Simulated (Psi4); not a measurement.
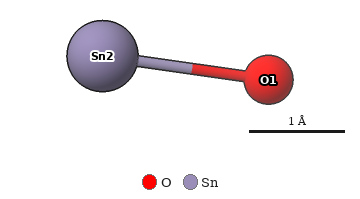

Figure 1. The structure as given in the input (ball-and-stick view, seen at a tilt; atoms are numbered from 1 in the order of the input). Sticks mark near contacts. Bond lengths as drawn: O–Sn 1.80 Å.

# Property calculation of SnO

- system: SnO (tin(ii) oxide), SMILES [O]=[Sn]
- method: PBE0/def2-TZVPD, RKS, core potentials def2 (Psi4 1.11)

The geometry comes from this level: GFN2-xTB.

**What the program printed**
```
Psi4 1.11 release

   => Loading Basis Set <=

    Name: DEF2-TZVPD
    Role: ORBITAL
    Keyword: BASIS

    !!!  WARNING: ECP capability is in beta. Please check occupations closely.  !!!

         ---------------------------------------------------------
                                   SCF
                              RKS Reference
                        1 Threads,   1525 MiB Core
         ---------------------------------------------------------

  ==> Geometry <==

    Molecular point group: c1
    Full point group: C_inf_v

    Geometry (in Angstrom), charge = 0, multiplicity = 1:

       Center              X                  Y                   Z               Mass
    ------------   -----------------  -----------------  -----------------  -----------------
         O            0.000000000000     0.000000000000    -1.591300969321    15.994914619570
         SN           0.000000000000     0.000000000000     0.212279030679   119.902201630000

  Running in c1 symmetry.

  Rotational constants: A = ************  B =      0.36722  C =      0.36722 [cm^-1]
  Rotational constants: A = ************  B =  11008.99147  C =  11008.99147 [MHz]
  Nuclear repulsion =   51.639067342685109

  Charge       = 0
  Multiplicity = 1
  Electrons    = 30
  Nalpha       = 15
  Nbeta        = 15

  ==> Algorithm <==

  SCF Algorithm Type is PK.
  DIIS enabled.
  MOM disabled.
  Fractional occupation disabled.
  Guess Type is SAD.
  Energy threshold   = 1.00e-06
  Density threshold  = 1.00e-06
  Integral threshold = 1.00e-12

  ==> Primary Basis <==

  Basis Set: DEF2-TZVPD
    Blend: DEF2-TZVPD
    Number of shells: 32
    Number of basis functions: 96
    Number of Cartesian functions: 112
    Spherical Harmonics?: true
    Max angular momentum: 3

  Core potential: DEF2-TZVPD
    Number of shells: 4
    Number of ECP primitives: 18
    Number of ECP core electrons: 28
    Max angular momentum: 3

  ==> DFT Potential <==

   => LibXC <=

    Version 7.1.2

   => Composite Functional: PBE0 <=

    PBE0 Hyb-GGA Exchange-Correlation Functional

    Deriv               =              1
    GGA                 =           TRUE
    Meta                =          FALSE

    Exchange Hybrid     =           TRUE
    MP2 Hybrid          =          FALSE

   => Exchange Functionals <=

    0.7500   Perdew, Burke & Ernzerhof

   => Exact (HF) Exchange <=

    0.2500               HF

   => Correlation Functionals <=

    1.0000   Perdew, Burke & Ernzerhof

   => LibXC Density Thresholds  <==

    XC_HYB_GGA_XC_PBEH:  1.00E-15

   => Molecular Quadrature <=

    Radial Scheme          =       TREUTLER
    Pruning Scheme         =           NONE
    Nuclear Scheme         =       TREUTLER

    Blocking Scheme        =         OCTREE
    BS radius alpha        =              1
    Pruning alpha          =              1
    Radial Points          =             99
    Spherical Points       =            590
    Total Points           =         112541
    Total Blocks           =            954
    Max Points             =            256
    Max Functions          =             95
    Weights Tolerance      =       1.00E-15

  ==> Integral Setup <==

  Using in-core PK algorithm.
   Calculation information:
      Number of atoms:                   2
      Number of AO shells:              32
      Number of primitives:             54
      Number of atomic orbitals:       112
      Number of basis functions:        96

      Integral cutoff                 1.00e-12
      Number of threads:                 1

  Performing in-core PK
  Using 21682992 doubles for integral storage.
  We computed 136407 shell quartets total.
  Whereas there are 139656 unique shell quartets.

  ==> DiskJK: Disk-Based J/K Matrices <==

    J tasked:                  Yes
    K tasked:                  Yes
    wK tasked:                  No
    Memory [MiB]:              869
    Schwarz Cutoff:          1E-12

  Cached 100.0% of DFT collocation blocks in 0.269 [GiB].

  Minimum eigenvalue in the overlap matrix is 9.8171803693E-04.
  Reciprocal condition number of the overlap matrix is 1.8958793516E-04.
    Using symmetric orthogonalization.

  ==> Pre-Iterations <==

  SCF Guess: Superposition of Atomic Densities via on-the-fly atomic UHF (no occupation information).

   -------------------------
    Irrep   Nso     Nmo
   -------------------------
     A         96      96
   -------------------------
    Total      96      96
   -------------------------

  ==> Iterations <==

                        Total Energy        Delta E     RMS |[F,P]|

   @RKS iter SAD:  -287.98283860545706   -2.87983e+02   0.00000e+00
   @RKS iter   1:  -288.96181400790954   -9.78975e-01   1.15450e-02 DIIS/ADIIS
   @RKS iter   2:  -282.40096018611911    6.56085e+00   2.79226e-02 DIIS/ADIIS
   @RKS iter   3:  -289.38731394722214   -6.98635e+00   4.49751e-03 DIIS/ADIIS
   @RKS iter   4:  -289.45328613512214   -6.59722e-02   2.62327e-03 DIIS/ADIIS
   @RKS iter   5:  -289.47392902957836   -2.06429e-02   5.22189e-04 DIIS/ADIIS
   @RKS iter   6:  -289.47317826494765    7.50765e-04   6.51756e-04 DIIS/ADIIS
   @RKS iter   7:  -289.47452910970281   -1.35084e-03   3.02553e-04 DIIS/ADIIS
   @RKS iter   8:  -289.47487621298279   -3.47103e-04   4.08528e-05 DIIS
   @RKS iter   9:  -289.47488296508948   -6.75211e-06   9.10254e-07 DIIS
   @RKS iter  10:  -289.47488296450786    5.81622e-10   9.69112e-07 DIIS
  Energy and wave function converged.

  ==> Post-Iterations <==

   Electrons on quadrature grid:
      Ntotal   =   29.9999998490 ; deviation = -1.510e-07

    Orbital Energies [Eh]
    ---------------------

    Doubly Occupied:

       1A    -19.170408     2A     -5.158050     3A     -3.494452
       4A     -3.494452     5A     -3.480584     6A     -1.075505
       7A     -1.060262     8A     -1.060262     9A     -1.049181
      10A     -1.049181    11A     -0.876528    12A     -0.439955
      13A     -0.293613    14A     -0.293613    15A     -0.283177

    Virtual:

      16A     -0.084437    17A     -0.084437    18A      0.004337
      19A      0.018551    20A      0.068038    21A      0.068038
      22A      0.085008    23A      0.085008    24A      0.087184
      25A      0.108125    26A      0.108125    27A      0.131983
      28A      0.179138    29A      0.179138    30A      0.194108
      31A      0.265567    32A      0.272158    33A      0.272158
      34A      0.307352    35A      0.307352    36A      0.357487
      37A      0.383740    38A      0.420646    39A      0.420646
      40A      0.541676    41A      0.541676    42A      0.565392
      43A      0.698054    44A      0.698054    45A      0.723631
      46A      0.723631    47A      0.733203    48A      0.733203
      49A      0.805009    50A      0.819880    51A      0.819880
      52A      0.889019    53A      0.983085    54A      1.022066
      55A      1.022066    56A      1.144285    57A      1.181954
      58A      1.181954    59A      1.182460    60A      1.182460
      61A      1.378358    62A      1.764923    63A      1.764923
      64A      1.976002    65A      1.976002    66A      2.216892
      67A      2.245761    68A      2.245761    69A      2.300966
      70A      2.300966    71A      2.411152    72A      2.411152
      73A      2.443381    74A      2.822138    75A      2.822138
      76A      3.085109    77A      3.382424    78A      3.633622
      79A      5.196220    80A      5.196220    81A      5.213020
      82A      5.213020    83A      5.310421    84A      5.310421
      85A      5.460450    86A      6.434964    87A      6.434973
      88A      6.561045    89A      6.561046    90A      6.965454
      91A     36.241237    92A     36.777895    93A     36.777895
      94A     37.261582    95A     43.626184    96A    113.599026

    Final Occupation by Irrep:
              A
    DOCC [    15 ]
    NA   [    15 ]
    NB   [    15 ]

  @RKS Final Energy:  -289.47488296450786

   => Energetics <=

    Nuclear Repulsion Energy =             51.6390673426851095
    One-Electron Energy =                -583.4570082061545691
    Two-Electron Energy =                 262.5666199535712053
    DFT Exchange-Correlation Energy =     -20.2235620546096833
    Empirical Dispersion Energy =           0.0000000000000000
    VV10 Nonlocal Energy =                  0.0000000000000000
    Total Energy =                       -289.4748829645078558

Computation Completed

Properties will be evaluated at   0.000000,   0.000000,   0.000000 [a0]

Properties computed using the SCF density matrix

 Multipole Moments:

 ------------------------------------------------------------------------------------
     Multipole            Electronic (a.u.)      Nuclear  (a.u.)        Total (a.u.)
 ------------------------------------------------------------------------------------

 L = 1.  Multiply by 2.5417464519 to convert [e a0] to [Debye]
 Dipole X            :         -0.0000130            0.0000000           -0.0000130
 Dipole Y            :          0.0000041            0.0000000            0.0000041
 Dipole Z            :         16.9165543          -15.2317011            1.6848532
 Magnitude           :                                                    1.6848532

 ------------------------------------------------------------------------------------

	total time  =          4 seconds =       0.07 minutes

Properties will be evaluated at   0.000000,   0.000000,   0.000000 [a0]

Properties computed using the PBE0 density matrix

 Multipole Moments:

 ------------------------------------------------------------------------------------
     Multipole            Electronic (a.u.)      Nuclear  (a.u.)        Total (a.u.)
 ------------------------------------------------------------------------------------

 L = 1.  Multiply by 2.5417464519 to convert [e a0] to [Debye]
 Dipole X            :         -0.0000130            0.0000000           -0.0000130
 Dipole Y            :          0.0000041            0.0000000            0.0000041
 Dipole Z            :         16.9165543          -15.2317011            1.6848532
 Magnitude           :                                                    1.6848532

 L = 2.  Multiply by 1.3450342976 to convert [e a0^2] to [Debye ang]
 Quadrupole XX       :        -20.0143766            0.0000000          -20.0143766
 Quadrupole XY       :          0.0000006            0.0000000            0.0000006
 Quadrupole XZ       :         -0.0000039            0.0000000           -0.0000039
 Quadrupole YY       :        -20.0143742            0.0000000          -20.0143742
 Quadrupole YZ       :          0.0000012            0.0000000            0.0000012
 Quadrupole ZZ       :       -103.6791442           75.8825661          -27.7965780
 Traceless XX        :         27.8882551          -25.2941887            2.5940664
 Traceless YY        :         27.8882575          -25.2941887            2.5940688
 Traceless ZZ        :        -55.7765125           50.5883774           -5.1881351

 ------------------------------------------------------------------------------------
  Mulliken Charges: (a.u.)
   Center  Symbol    Alpha    Beta     Spin     Total
       1     O     4.33538  4.33538  0.00000 -0.67076
       2    SN    10.66462 10.66462  0.00000  0.67076

   Total alpha = 15.00000, Total beta = 15.00000, Total charge = -0.00000

  Lowdin Charges: (a.u.)
   Center  Symbol    Alpha    Beta     Spin     Total
       1     O     4.44937  4.44937  0.00000 -0.89874
       2    SN    10.55063 10.55063  0.00000  0.89874

  Total alpha = 15.00000, Total beta = 15.00000, Total charge = -0.00000

  Variable Map:
  ----------------------------------------------------------------------------
  "CURRENT ENERGY"              =>    -289.474882964508
  "CURRENT REFERENCE ENERGY"    =>    -289.474882964508
  "DD SOLVATION ENERGY"         =>       0.000000000000
  "DFT FUNCTIONAL TOTAL ENERGY" =>    -289.474882964508
  "DFT TOTAL ENERGY"            =>    -289.474882964508
  "DFT VV10 ENERGY"             =>       0.000000000000
  "DFT XC ENERGY"               =>     -20.223562054610
  "GRID ELECTRONS ALPHA"        =>      14.999999924492
  "GRID ELECTRONS BETA"         =>      14.999999924492
  "GRID ELECTRONS TOTAL"        =>      29.999999848984
  "NUCLEAR REPULSION ENERGY"    =>      51.639067342685
  "ONE-ELECTRON ENERGY"         =>    -583.457008206155
  "PCM POLARIZATION ENERGY"     =>       0.000000000000
  "PE ENERGY"                   =>       0.000000000000
  "SCF ITERATION ENERGY"        =>    -289.474882964508
  "SCF ITERATIONS"              =>      10.000000000000
  "SCF TOTAL ENERGY"            =>    -289.474882964508
  "TWO-ELECTRON ENERGY"         =>     262.566619953571
  "XC GRID RADIAL POINTS"       =>      99.000000000000
  "XC GRID SPHERICAL POINTS"    =>     590.000000000000
  "XC GRID TOTAL POINTS"        =>  112541.000000000000

  Array Variable Map:
  ----------------------------------------------------------------------------
  "CURRENT DIPOLE"              =>      -0.000013013958 ... 1.684853206539 1 by 3
  "PBE0 DIPOLE"                 =>      -0.000013013958 ... 1.684853206539 1 by 3
  "PBE0 QUADRUPOLE"             =>     -20.014376555126 ... -27.796578015890 1 by 6
  "SCF DIPOLE"                  =>      -0.000013013958 ... 1.684853206539 1 by 3
  "SCF TOTAL ENERGIES"          =>    -287.982838605457 ... -289.474882964508 1 by 11

    Psi4 run time: 0:00:03.93
```

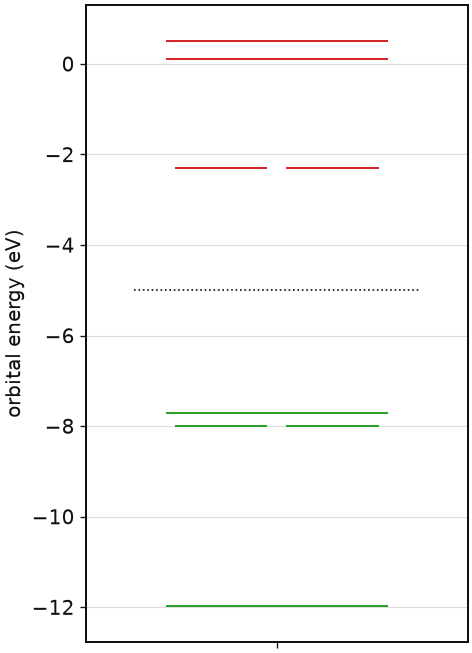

Figure 2. Orbital energies near the frontier; the dotted line parts filled from empty levels, and levels within 0.02 eV of each other stand side by side. Highest filled −7.71 eV, lowest empty −2.30 eV, 5.41 eV apart.

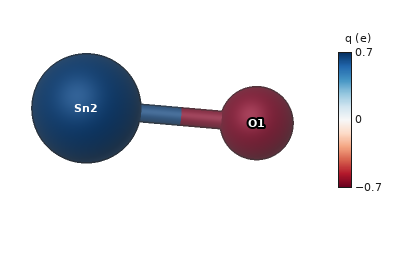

Figure 3. Mulliken charges, as the colour of each atom (ball-and-stick view, seen at an oblique angle; atoms are numbered from 1 in the order of the input). By element: O −0.67 and Sn +0.67 e.

This output came from the following input.

**Input (job.inp)**
```
memory 1600 mb

molecule {
  0 1
  O      0.000000     0.000000     0.000000
  Sn     0.000000     0.000000     1.803580
  symmetry c1
}

set basis def2-TZVPD
set puream true
set scf_type pk
set dft_radial_points 99
set dft_spherical_points 590

e_tot, wfn = energy('pbe0', return_wfn=True)
oeprop(wfn, 'DIPOLE', 'QUADRUPOLE', 'MULLIKEN_CHARGES', 'LOWDIN_CHARGES', title='PBE0')
print_variables()
```

Command:
```bash
psi4 -i job.inp -o job.out -n 1
```

**Summary**

| quantity | value |
| --- | --- |
| outcome | converged |
| total energy | −289.474883 hartree |
| basis functions | 96 |
| HOMO | −7.71 eV |
| LUMO | −2.30 eV |
| dipole moment | 4.28 D |
| hardware | 1 thread of Intel Xeon (Granite Rapids), 64 GiB of memory available, shared host |
| wall time | 4.8 s |
| peak memory | 0.64 GiB |
